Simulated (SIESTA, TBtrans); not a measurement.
# Transport through two Fe(100) faces with their outer planes 2.6 Å apart, first of a series, part 4 of 5

How does the conductance change along a series of junctions, the first being two Fe(100) faces with their outer planes 2.6 Å apart? The current runs along the third cell vector; the first and last atoms are layers of the leads.

SIESTA 5.4.2 and TBtrans 5.4.2; PBE, numerical atomic orbitals (DZP), PseudoDojo norm-conserving files converted to PSML; Green functions with half-infinite leads (the session's first sound run).

So far, conductance (G₀): step 4 (T(E) at 0 V, case gap 2.6 Å) 0.468; step 6 (another cell, case gap 3.1 Å) 0.357.

**8. T(E) at 0 V, case gap 3.6 Å**

This step: PBE, numerical atomic orbitals (DZP), PseudoDojo norm-conserving files converted to PSML; Hamiltonian of the periodic cell between leads' self-energies (TBtrans 5.4.2).

TBT.fdf reads:

```
TS.Voltage 0 eV
TBT.HS DEV.TSHS
%block TBT.k
  18 0 0 0.0
  0 18 0 0.0
  0 0 1 0.0
%endblock TBT.k
%block TBT.Contour.line
  from -1.02 eV to 1.02 eV
  delta 0.04 eV
  method mid-rule
%endblock TBT.Contour.line
TBT.T.Bulk true
TBT.DOS.Gf true
TBT.T.Eig 0
TBT.Elecs.Eta 0.0001 eV
%include DEV.fdf
```

The run is started by

```bash
$ OMP_NUM_THREADS=1 mpirun -n 4 tbtrans TBT.fdf > s2.tbt0.out
```

The program printed:

```text
[set-up: chosen lines alone; mixer, timer, moment and ruler lines and repeats of a warning are left out throughout]
                           *  WELCOME TO TBtrans  *
reinit: Reading from file TBT.fdf
reinit: System Label: DEV
tbt: Number of transport k-points = 164
tbt: Electronic temperature (reference)             =  300.0000 K
tbt: No applied bias
tbt:           >> Electrodes <<
tbt: >> Left
tbt:   Chemical shift                               =    0.000000 eV
tbt:   Electronic temperature                       =  300.000000 K
[...]
Left principal cell is perfect!
 Right principal cell is perfect!
Region (4): [A]-device
  [ 7 -- 10 ]
  [ 1 -- 6 ]
  [ 7 -- 9 ]
  [ 11 -- 16 ]
  [ 8 -- 10 ]
Region (3): [TRI] device region
tbt: [memory] sum of electrode and sparse: 7.930 MB
tbt: Estimated file size of DEV.TBT_UP.nc: 9.804 MB
[...]
Currents (ensure entire Fermi function window):
Left -> Right, V [V] / I [A]:  0.00000     V /  0.00000     A
Left -> Right, V [V] / P [W]:  0.00000     V /  0.00000     W
[...]
tbt: Estimated file size of DEV.TBT_DN.nc: 9.804 MB
[...]
Currents (ensure entire Fermi function window):
Left -> Right, V [V] / I [A]:  0.00000     V /  0.00000     A
Left -> Right, V [V] / P [W]:  0.00000     V /  0.00000     W
```

Run time: 4.9 min. Hardware: 4 MPI ranks of Intel Xeon 6975P-C (Granite Rapids), shared host; peak memory 0.3 GiB.

Each spin. Table of transmission by energy, zero at the Fermi level:

```tsv
energy (eV)	up	down
-1.000	0.215	0.193
-0.920	0.207	0.190
-0.800	0.264	0.307
-0.720	0.280	0.330
-0.680	0.307	0.362
-0.600	0.326	0.329
-0.520	0.331	0.300
-0.400	0.349	0.299
-0.320	0.376	0.234
-0.240	0.432	0.208
-0.200	0.403	0.200
-0.120	0.404	0.158
0.000	0.417	0.0980
0.120	0.430	0.104
0.200	0.441	0.0540
0.320	0.473	0.0688
0.400	0.493	0.0748
0.480	0.511	0.0779
0.600	0.531	0.0888
0.720	0.547	0.0856
0.800	0.559	0.0946
0.880	0.564	0.119
0.920	0.560	0.127
1.000	0.573	0.0996
```

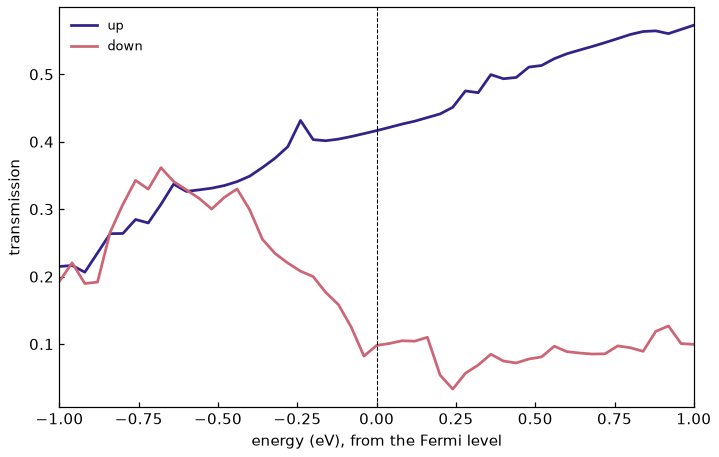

Transmission against energy.

The conductance is 0.258 G0, 0.55 times that of the case gap 2.6 Å. Per area that is a resistance of 0.00401 Ω µm².

**9. The junction at zero bias, case gap 4.1 Å**

This step: PBE, numerical atomic orbitals (DZP), PseudoDojo norm-conserving files converted to PSML; periodic run of the junction (SIESTA 5.4.2).

Changed here: gap 4.1 Å.

DEV.fdf reads:

```
SystemLabel DEV
NumberOfAtoms 16
NumberOfSpecies 1
%block ChemicalSpeciesLabel
  1 26 Fe
%endblock ChemicalSpeciesLabel
LatticeConstant 1.0 Ang
%block LatticeVectors
  2.830000 0.000000 0.000000
  0.000000 2.830000 0.000000
  0.000000 0.000000 25.325000
%endblock LatticeVectors
AtomicCoordinatesFormat Ang
%block AtomicCoordinatesAndAtomicSpecies
  0.000000 0.000000 0.707500 1
  1.415000 1.415000 2.122500 1
  0.000000 0.000000 3.537500 1
  1.415000 1.415000 4.952500 1
  0.000000 0.000000 6.367500 1
  1.415000 1.415000 7.782500 1
  0.000000 0.000000 9.197500 1
  1.415000 1.415000 10.612500 1
  0.000000 0.000000 14.712500 1
  1.415000 1.415000 16.127500 1
  0.000000 0.000000 17.542500 1
  1.415000 1.415000 18.957500 1
  0.000000 0.000000 20.372500 1
  1.415000 1.415000 21.787500 1
  0.000000 0.000000 23.202500 1
  1.415000 1.415000 24.617500 1
%endblock AtomicCoordinatesAndAtomicSpecies
%block DM.InitSpin
  1 2.50
  2 2.50
  3 2.50
  4 2.50
  5 2.50
  6 2.50
  7 2.50
  8 2.50
  9 2.50
  10 2.50
  11 2.50
  12 2.50
  13 2.50
  14 2.50
  15 2.50
  16 2.50
%endblock DM.InitSpin
XC.Functional GGA
XC.Authors PBE
PAO.BasisSize DZP
PAO.EnergyShift 0.01 Ry
PAO.SplitNorm 0.15
Mesh.Cutoff 300 Ry
ElectronicTemperature 300 K
Spin polarized
MaxSCFIterations 200
SCF.MustConverge true
SCF.DM.Tolerance 0.0001
SCF.H.Tolerance 0.001 eV
SCF.Mixer.Method Pulay
SCF.Mixer.Weight 0.05
SCF.Mixer.History 10
WriteMullikenPop 1
%block kgrid.MonkhorstPack
  10 0 0 0.0
  0 10 0 0.0
  0 0 2 0.0
%endblock kgrid.MonkhorstPack
%block TS.Elecs
  Left
  Right
%endblock TS.Elecs
%block TS.Elec.Left
  HS ELEC.TSHS
  DM-init bulk
  chemical-potential Left
  semi-inf-direction -A3
  electrode-position 1
  bulk true
  Eta 0.0001 eV
  Out-of-core true
  tbt.Out-of-core false
%endblock TS.Elec.Left
%block TS.Elec.Right
  HS ELEC.TSHS
  DM-init bulk
  chemical-potential Right
  semi-inf-direction +A3
  electrode-position end -1
  bulk true
  Eta 0.0001 eV
  Out-of-core true
  tbt.Out-of-core false
%endblock TS.Elec.Right
%block TS.ChemPots
  Left
  Right
%endblock TS.ChemPots
%block TS.ChemPot.Left
  mu V/2
  contour.eq
    begin
      C-Left
      T-Left
    end
%endblock TS.ChemPot.Left
%block TS.Contour.C-Left
  part circle
  from -110.0 eV + V/2 to -10 kT + V/2
  points 40
  method g-legendre
%endblock TS.Contour.C-Left
%block TS.Contour.T-Left
  part tail
  from prev to inf
  points 10
  method g-fermi
%endblock TS.Contour.T-Left
%block TS.ChemPot.Right
  mu -V/2
  contour.eq
    begin
      C-Right
      T-Right
    end
%endblock TS.ChemPot.Right
%block TS.Contour.C-Right
  part circle
  from -110.0 eV - V/2 to -10 kT - V/2
  points 40
  method g-legendre
%endblock TS.Contour.C-Right
%block TS.Contour.T-Right
  part tail
  from prev to inf
  points 10
  method g-fermi
%endblock TS.Contour.T-Right
TS.Elecs.Neglect.Principal true
TS.Contours.Eq.Pole 2.5 eV
%block TS.Contours.nEq
  neq
%endblock TS.Contours.nEq
%block TS.Contour.nEq.neq
  part line
  from -|V|/2 - 5 kT to |V|/2 + 5 kT
  delta 0.02 eV
  method mid-rule
%endblock TS.Contour.nEq.neq
Diag.ParallelOverK true
SaveElectrostaticPotential true
DM.UseSaveDM true
SolutionMethod diagon
TS.HS.Save true
```

The run is started by

```bash
$ OMP_NUM_THREADS=1 mpirun -n 4 siesta DEV.fdf > s3.scf0.out
```

The program printed:

```text
[...]
initatomlists: Number of atoms, orbitals, and projectors:     16   304   288
siesta: k-grid: Number of k-points = 116
Attempting to read DM from file... Failed...
InitMesh: MESH = 30 x 30 x 270 = 243000
[...]
iscf     Eharris(eV)        E_KS(eV)     FreeEng(eV)     dDmax    Ef(eV) dHmax(eV)
[...]
scf:   37   -54551.651930   -54551.651929   -54551.688012  0.000024 -4.452108  0.001659
   scf:   38   -54551.651932   -54551.651930   -54551.688012  0.000045 -4.452099  0.002431
   scf:   39   -54551.651931   -54551.651931   -54551.688013  0.000084 -4.452139  0.001101
   scf:   40   -54551.651930   -54551.651930   -54551.688013  0.000007 -4.452161  0.000796
[...]
SCF Convergence by DM+H criterion
max |DM_out - DM_in|         :     0.0000073032
max |H_out - H_in|      (eV) :     0.0007960077
SCF cycle converged after 40 iterations
siesta:         Total =  -54551.651930
siesta:         Fermi =      -4.452161
Job completed
```

It took 2.7 min on 4 MPI ranks; peak memory 0.96 GiB.

Mulliken moment by atom:

```tsv
atom	Mulliken moment (μB)
Fe1	2.20
Fe2	2.22
Fe3	2.23
Fe4	2.25
Fe5	2.29
Fe6	2.39
Fe7	2.35
Fe8	3.15
Fe9	3.15
Fe10	2.35
Fe11	2.39
Fe12	2.29
Fe13	2.25
Fe14	2.23
Fe15	2.22
Fe16	2.20
```

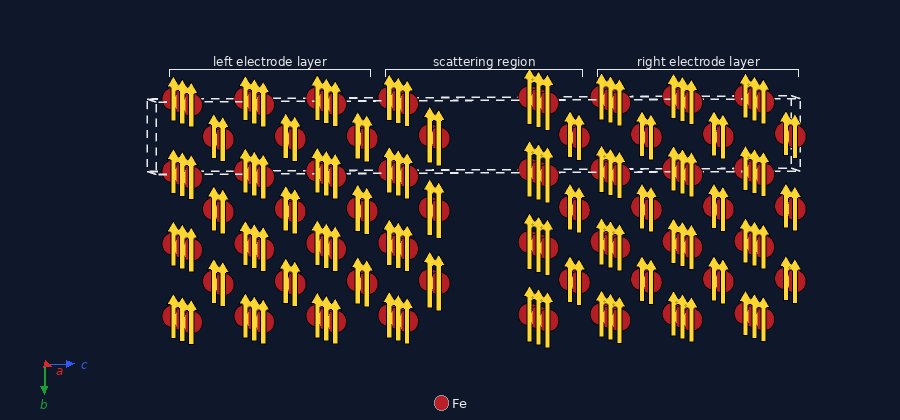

Mulliken moment as arrows, the longest 3.15 μB. Up and down stand for the sign. Arrows give size and sign along the axis of quantisation, drawn up and down the page. 2×3×1 cells are drawn. Some periodic images of atoms are drawn too.

**10. Transmission at zero bias, case gap 4.1 Å**

This step: PBE, numerical atomic orbitals (DZP), PseudoDojo norm-conserving files converted to PSML; Hamiltonian of the periodic cell between leads' self-energies (TBtrans 5.4.2).

TBT.fdf is that of step 8.

The run is started by

```bash
$ OMP_NUM_THREADS=1 mpirun -n 4 tbtrans TBT.fdf > s3.tbt0.out
```

The program printed:

```text
[set-up: chosen lines alone; mixer, timer, moment and ruler lines and repeats of a warning are left out throughout]
                           *  WELCOME TO TBtrans  *
reinit: Reading from file TBT.fdf
reinit: System Label: DEV
tbt: Number of transport k-points = 164
tbt: Electronic temperature (reference)             =  300.0000 K
tbt: No applied bias
tbt:           >> Electrodes <<
tbt: >> Left
tbt:   Chemical shift                               =    0.000000 eV
tbt:   Electronic temperature                       =  300.000000 K
[...]
Left principal cell is perfect!
 Right principal cell is perfect!
Region (4): [A]-device
  [ 7 -- 10 ]
  [ 1 -- 6 ]
  [ 7 -- 8 ]
  [ 11 -- 16 ]
  [ 9 -- 10 ]
Region (3): [TRI] device region
tbt: [memory] sum of electrode and sparse: 7.865 MB
tbt: Estimated file size of DEV.TBT_UP.nc: 9.804 MB
[...]
Currents (ensure entire Fermi function window):
Left -> Right, V [V] / I [A]:  0.00000     V /  0.00000     A
Left -> Right, V [V] / P [W]:  0.00000     V /  0.00000     W
[...]
tbt: Estimated file size of DEV.TBT_DN.nc: 9.804 MB
[...]
Currents (ensure entire Fermi function window):
Left -> Right, V [V] / I [A]:  0.00000     V /  0.00000     A
Left -> Right, V [V] / P [W]:  0.00000     V /  0.00000     W
```

Wall time 4.9 min (4 MPI ranks); peak memory 0.3 GiB.

Each spin. Table of transmission by energy, zero at the Fermi level:

```tsv
energy (eV)	up	down
-1.000	0.110	0.109
-0.880	0.131	0.120
-0.760	0.164	0.224
-0.640	0.207	0.296
-0.520	0.203	0.258
-0.400	0.219	0.242
-0.280	0.261	0.182
-0.160	0.260	0.157
-0.040	0.274	0.0545
0.000	0.279	0.0792
0.040	0.284	0.0929
0.160	0.298	0.0746
0.280	0.324	0.0799
0.400	0.341	0.104
0.520	0.358	0.105
0.640	0.377	0.108
0.760	0.396	0.113
0.880	0.410	0.136
1.000	0.419	0.129
```

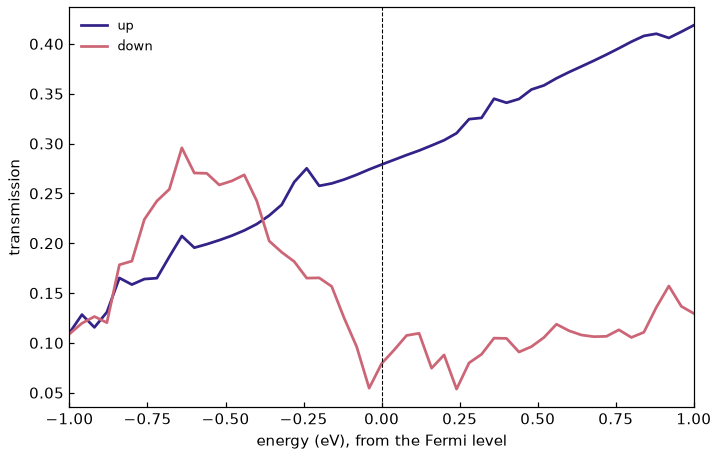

Transmission against energy.

The conductance is 0.180 G0, 0.39 times that of the case gap 2.6 Å. Per area that is a resistance of 0.00574 Ω µm².

**11. The junction at zero bias, case gap 4.6 Å**

This step: PBE, numerical atomic orbitals (DZP), PseudoDojo norm-conserving files converted to PSML; periodic run of the junction (SIESTA 5.4.2).

Changed here: gap 4.6 Å.

DEV.fdf: that of step 9 with these lines changed.

```diff
@@ -10,3 +10,3 @@
   0.000000 2.830000 0.000000
-  0.000000 0.000000 25.325000
+  0.000000 0.000000 25.825000
 %endblock LatticeVectors
@@ -22,10 +22,10 @@
   1.415000 1.415000 10.612500 1
-  0.000000 0.000000 14.712500 1
-  1.415000 1.415000 16.127500 1
-  0.000000 0.000000 17.542500 1
-  1.415000 1.415000 18.957500 1
-  0.000000 0.000000 20.372500 1
-  1.415000 1.415000 21.787500 1
-  0.000000 0.000000 23.202500 1
-  1.415000 1.415000 24.617500 1
+  0.000000 0.000000 15.212500 1
+  1.415000 1.415000 16.627500 1
+  0.000000 0.000000 18.042500 1
+  1.415000 1.415000 19.457500 1
+  0.000000 0.000000 20.872500 1
+  1.415000 1.415000 22.287500 1
+  0.000000 0.000000 23.702500 1
+  1.415000 1.415000 25.117500 1
 %endblock AtomicCoordinatesAndAtomicSpecies
```

The run is started by

```bash
$ OMP_NUM_THREADS=1 mpirun -n 4 siesta DEV.fdf > s4.scf0.out
```

The program printed:

```text
[...]
initatomlists: Number of atoms, orbitals, and projectors:     16   304   288
siesta: k-grid: Number of k-points = 116
Attempting to read DM from file... Failed...
InitMesh: MESH = 30 x 30 x 270 = 243000
[...]
iscf     Eharris(eV)        E_KS(eV)     FreeEng(eV)     dDmax    Ef(eV) dHmax(eV)
[...]
scf:   41   -54551.467902   -54551.467904   -54551.506849  0.000042 -4.401221  0.001367
   scf:   42   -54551.467912   -54551.467908   -54551.506850  0.000083 -4.401238  0.001170
   scf:   43   -54551.467915   -54551.467912   -54551.506851  0.000037 -4.401237  0.001094
   scf:   44   -54551.467916   -54551.467914   -54551.506851  0.000037 -4.401246  0.000926
[...]
SCF Convergence by DM+H criterion
max |DM_out - DM_in|         :     0.0000365913
max |H_out - H_in|      (eV) :     0.0009258446
SCF cycle converged after 44 iterations
siesta:         Total =  -54551.467914
siesta:         Fermi =      -4.401246
Job completed
```

The job ended after 3 min (4 MPI ranks; peak memory 0.96 GiB).

Mulliken moment by atom:

```tsv
atom	Mulliken moment (μB)
Fe1	2.20
Fe2	2.22
Fe3	2.23
Fe4	2.25
Fe5	2.28
Fe6	2.41
Fe7	2.35
Fe8	3.18
Fe9	3.18
Fe10	2.35
Fe11	2.41
Fe12	2.28
Fe13	2.25
Fe14	2.23
Fe15	2.22
Fe16	2.20
```

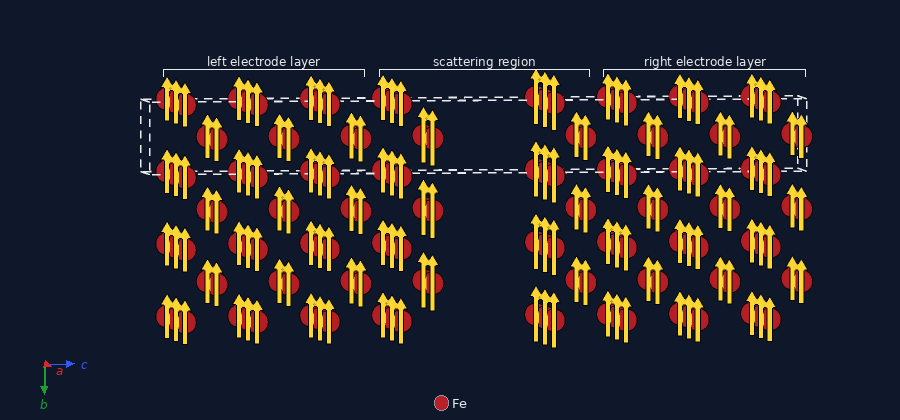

Mulliken moment as arrows, the longest 3.18 μB. Up and down stand for the sign. Arrows give size and sign along the axis of quantisation, drawn up and down the page. 2×3×1 cells are drawn. Some periodic images of atoms are drawn too.

**12. Transmission at zero bias, case gap 4.6 Å**

This step: PBE, numerical atomic orbitals (DZP), PseudoDojo norm-conserving files converted to PSML; Hamiltonian of the periodic cell between leads' self-energies (TBtrans 5.4.2).

TBT.fdf is that of step 10.

The run is started by

```bash
$ OMP_NUM_THREADS=1 mpirun -n 4 tbtrans TBT.fdf > s4.tbt0.out
```

The program printed:

```text
[set-up: chosen lines alone; mixer, timer, moment and ruler lines and repeats of a warning are left out throughout]
                           *  WELCOME TO TBtrans  *
reinit: Reading from file TBT.fdf
reinit: System Label: DEV
tbt: Number of transport k-points = 164
tbt: Electronic temperature (reference)             =  300.0000 K
tbt: No applied bias
tbt:           >> Electrodes <<
tbt: >> Left
tbt:   Chemical shift                               =    0.000000 eV
tbt:   Electronic temperature                       =  300.000000 K
[...]
Left principal cell is perfect!
 Right principal cell is perfect!
Region (4): [A]-device
  [ 7 -- 10 ]
  [ 1 -- 6 ]
  [ 7 -- 8 ]
  [ 11 -- 16 ]
  [ 9 -- 10 ]
Region (3): [TRI] device region
tbt: [memory] sum of electrode and sparse: 7.838 MB
tbt: Estimated file size of DEV.TBT_UP.nc: 9.804 MB
[...]
Currents (ensure entire Fermi function window):
Left -> Right, V [V] / I [A]:  0.00000     V /  0.00000     A
Left -> Right, V [V] / P [W]:  0.00000     V /  0.00000     W
[...]
tbt: Estimated file size of DEV.TBT_DN.nc: 9.804 MB
[...]
Currents (ensure entire Fermi function window):
Left -> Right, V [V] / I [A]:  0.00000     V /  0.00000     A
Left -> Right, V [V] / P [W]:  0.00000     V /  0.00000     W
```

Elapsed: 5 min, on 4 MPI ranks; peak memory 0.3 GiB.

Each spin. Transmission against energy, zero at the Fermi level:

```tsv
energy (eV)	up	down
-1.000	0.0472	0.0321
-0.920	0.0516	0.0533
-0.800	0.0684	0.0652
-0.720	0.0760	0.0849
-0.680	0.0862	0.108
-0.640	0.108	0.0916
-0.600	0.0910	0.101
-0.520	0.0964	0.108
-0.400	0.107	0.0976
-0.320	0.117	0.0836
-0.200	0.129	0.0966
-0.120	0.135	0.0901
0.000	0.146	0.0485
0.120	0.156	0.122
0.200	0.163	0.0795
0.320	0.177	0.111
0.400	0.187	0.137
0.480	0.195	0.121
0.600	0.207	0.149
0.720	0.220	0.144
0.800	0.228	0.130
0.880	0.235	0.200
1.000	0.242	0.290
```

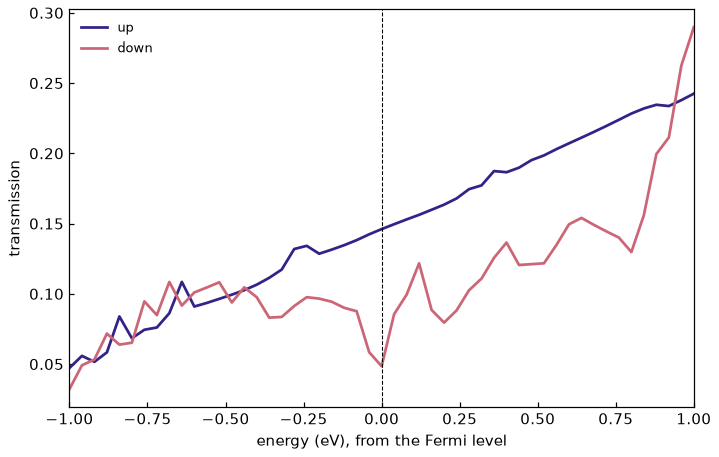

Transmission, plotted against energy.

The conductance is 0.107 G0, 0.23 times that of the case gap 2.6 Å. Per area that is a resistance of 0.00967 Ω µm².

**13. The junction at zero bias, case gap 5.2 Å**

This step: PBE, numerical atomic orbitals (DZP), PseudoDojo norm-conserving files converted to PSML; periodic run of the junction (SIESTA 5.4.2).

Changed here: gap 5.2 Å.

DEV.fdf: that of step 11 with these lines changed.

```diff
@@ -10,3 +10,3 @@
   0.000000 2.830000 0.000000
-  0.000000 0.000000 25.825000
+  0.000000 0.000000 26.425000
 %endblock LatticeVectors
@@ -22,10 +22,10 @@
   1.415000 1.415000 10.612500 1
-  0.000000 0.000000 15.212500 1
-  1.415000 1.415000 16.627500 1
-  0.000000 0.000000 18.042500 1
-  1.415000 1.415000 19.457500 1
-  0.000000 0.000000 20.872500 1
-  1.415000 1.415000 22.287500 1
-  0.000000 0.000000 23.702500 1
-  1.415000 1.415000 25.117500 1
+  0.000000 0.000000 15.812500 1
+  1.415000 1.415000 17.227500 1
+  0.000000 0.000000 18.642500 1
+  1.415000 1.415000 20.057500 1
+  0.000000 0.000000 21.472500 1
+  1.415000 1.415000 22.887500 1
+  0.000000 0.000000 24.302500 1
+  1.415000 1.415000 25.717500 1
 %endblock AtomicCoordinatesAndAtomicSpecies
```

The run is started by

```bash
$ OMP_NUM_THREADS=1 mpirun -n 4 siesta DEV.fdf > s5.scf0.out
```

The program printed:

```text
[...]
initatomlists: Number of atoms, orbitals, and projectors:     16   304   288
siesta: k-grid: Number of k-points = 116
Attempting to read DM from file... Failed...
InitMesh: MESH = 30 x 30 x 288 = 259200
[...]
iscf     Eharris(eV)        E_KS(eV)     FreeEng(eV)     dDmax    Ef(eV) dHmax(eV)
[...]
scf:   41   -54551.360792   -54551.360796   -54551.400888  0.000030 -4.333559  0.001351
   scf:   42   -54551.360826   -54551.360811   -54551.400889  0.000103 -4.333573  0.001184
   scf:   43   -54551.360815   -54551.360813   -54551.400889  0.000031 -4.333597  0.001085
   scf:   44   -54551.360815   -54551.360814   -54551.400889  0.000020 -4.333613  0.000523
[...]
SCF Convergence by DM+H criterion
max |DM_out - DM_in|         :     0.0000201928
max |H_out - H_in|      (eV) :     0.0005229160
SCF cycle converged after 44 iterations
siesta:         Total =  -54551.360814
siesta:         Fermi =      -4.333613
Job completed
```

Run time: 3 min. Hardware: 4 MPI ranks; peak memory 0.96 GiB.

Mulliken moment by atom:

```tsv
atom	Mulliken moment (μB)
Fe1	2.20
Fe2	2.23
Fe3	2.23
Fe4	2.26
Fe5	2.28
Fe6	2.42
Fe7	2.35
Fe8	3.19
Fe9	3.19
Fe10	2.35
Fe11	2.42
Fe12	2.28
Fe13	2.26
Fe14	2.23
Fe15	2.23
Fe16	2.20
```

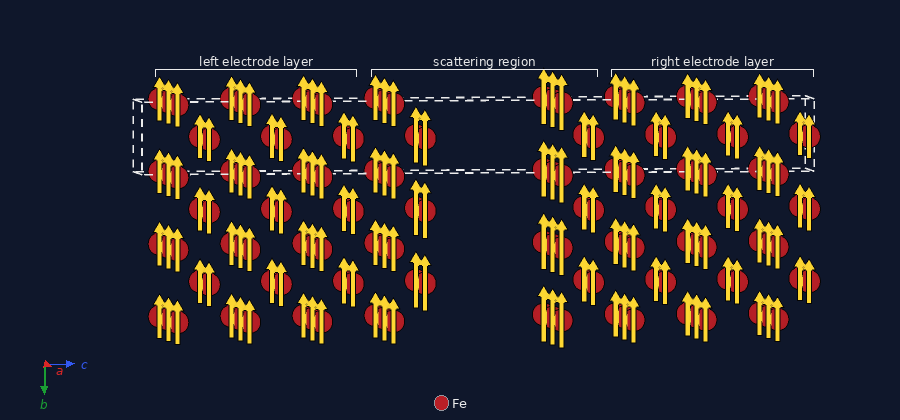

Mulliken moment as arrows, the longest 3.19 μB. Up and down stand for the sign. Arrows give size and sign along the axis of quantisation, drawn up and down the page. 2×3×1 cells are drawn. Some periodic images of atoms are drawn too.

(Part 4 of 5 ends here.)

[Logs are printed without paths, hosts, clocks, repeated set-up lines and the standing remarks that a program may print on its own settings, such as how far it seeks lower states.]

[Hosts, paths, dates, database ids (printed as entryN), source tags and the programs' standing remarks are cut or masked in the printed files.]

[The hand estimate by Mott's formula is printed only where it lies within 25 % of the full integral.]
